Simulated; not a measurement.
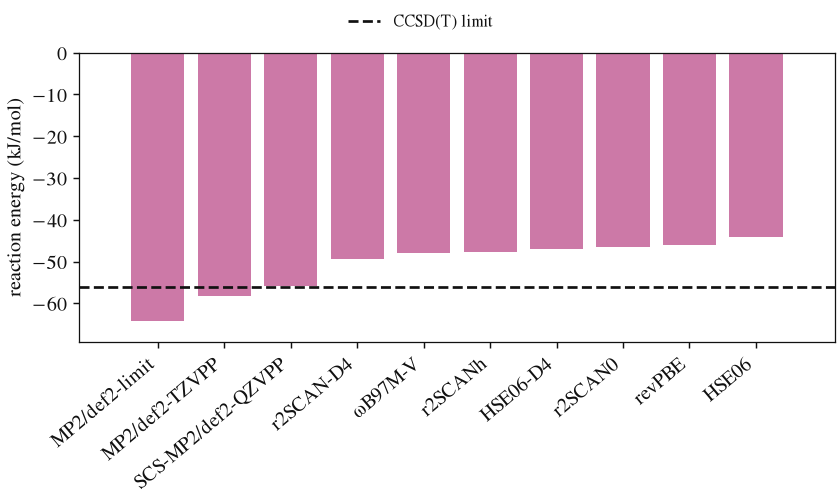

Electronic reaction energy of CH₅N (CN) + C₂H₆Te (CC[TeH]) → C₃H₈Te (CC[Te]C) + NH₃ (N) (SMILES in brackets) at several levels (functionals in def2-TZVPP unless a basis is named), isolated molecules at PBE0-D4 triple-zeta geometries, minima by their frequencies, no zero-point or thermal terms. The line is frozen-core CCSD(T) at the basis limit (MP2 extrapolated from triple and quadruple zeta, plus CCSD(T) less MP2 in a smaller set). No dispersion term is added to r2SCANh, r2SCAN0, revPBE and HSE06. The distance of MP2/def2-TZVPP and SCS-MP2/def2-QZVPP to the limit includes basis error. Core potentials past Kr. The limit lies 5.8 kJ/mol from CCSD(T)/def2-TZVPP, so the line itself is uncertain by a part of that.

Q: What do zero-point energy and temperature add?

A: Zero-point change 1.0 kJ/mol; at 298.15 K and 1 bar the CCSD(T) limit plus thermal terms gives an enthalpy of reaction of −52.1 and a free energy of −50.4 kJ/mol (harmonic PBE0-D4 modes, ideal gas).

Q: Give the values.

A:
| level | kJ/mol | less CCSD(T) limit |
| --- | --- | --- |
| MP2/def2-limit | −64.2 | −8.2 |
| MP2/def2-TZVPP | −58.4 | −2.4 |
| SCS-MP2/def2-QZVPP | −55.8 | 0.2 |
| r2SCAN-D4 | −49.4 | 6.6 |
| ωB97M-V | −47.9 | 8.1 |
| r2SCANh | −47.7 | 8.3 |
| HSE06-D4 | −47.0 | 9.0 |
| r2SCAN0 | −46.4 | 9.6 |
| revPBE | −46.1 | 9.9 |
| HSE06 | −44.2 | 11.8 |
| CCSD(T) limit | −56.0 | 0.0 |

Caveats: outer-core shells are correlated without core-valence functions, which makes the correlated values less sure; spin-orbit coupling is left out, and with Te it can shift these values; one conformer of each flexible molecule.
